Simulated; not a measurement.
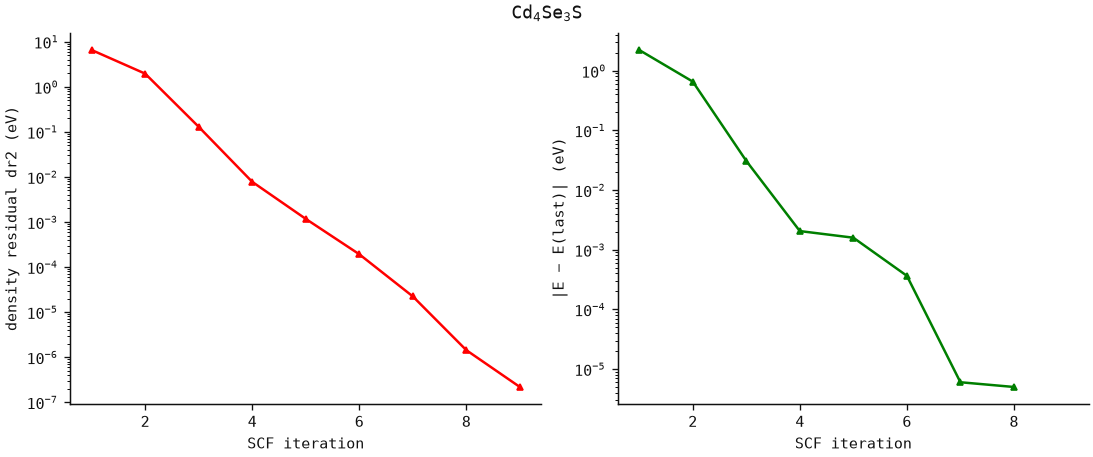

The plot shows the SCF iterations of a calculation: density residual dr2, distance of the Harris–Foulkes energy from its last value.

Cd4Se3S (8 atoms in the cell), run with an electronic-structure code.

```
crystal:
  lattice:
    - [-3.0642918, 3.0642918, 6.1252556]
    - [3.0642918, -3.0642918, 6.1252556]
    - [3.0642918, 3.0642918, -6.1252556]
  atoms:
    - { symbol: Cd, position: [0.120613, 0.120613, 0.485221] }
    - { symbol: Cd, position: [0.879387, 0.364608, 0.0] }
    - { symbol: Cd, position: [0.635392, 0.635392, 0.514779] }
    - { symbol: Cd, position: [0.364608, 0.879387, 0.0] }
    - { symbol: Se, position: [0.5, 0.5, 0.0] }
    - { symbol: Se, position: [0.25, 0.75, 0.5] }
    - { symbol: Se, position: [0.75, 0.25, 0.5] }
    - { symbol: S, position: [0.0, 0.0, 0.0] }
basis:
  ecutwfc: 420
kpoints:
  mp_grid: { grid: [6, 6, 6] }
hamiltonian:
  xc: pbe
  pseudopotentials: { kind: paw_fr }
scf:
  occupations: { method: fixed }
output:
  forces: true
  eigenvalues: true
  stress: true
magnetization:
  noncollinear: true
  spin_orbit: true
```

Command:
```bash
dft run input.yaml --threads 4 --pin off --max-ram 8192MiB --backend cpu --events-out ev --progress --plain --runs-dir out
```

> Was self-consistency reached?

It was still iterating, at step 9, when the time limit ended it. The residual is still falling at the last step (down to 2.2 × 10⁻⁷).

> What is the residual at the start and at the end?

It starts near 7 and ends near 2 × 10⁻⁷ eV.

Run time: the run behind this (8 atoms in its input) was stopped at its time limit after 97 s of wall time on 4 threads of Arm Neoverse V2, with a peak memory of 3.5 GiB. The host was shared with other jobs. The program was a development build.
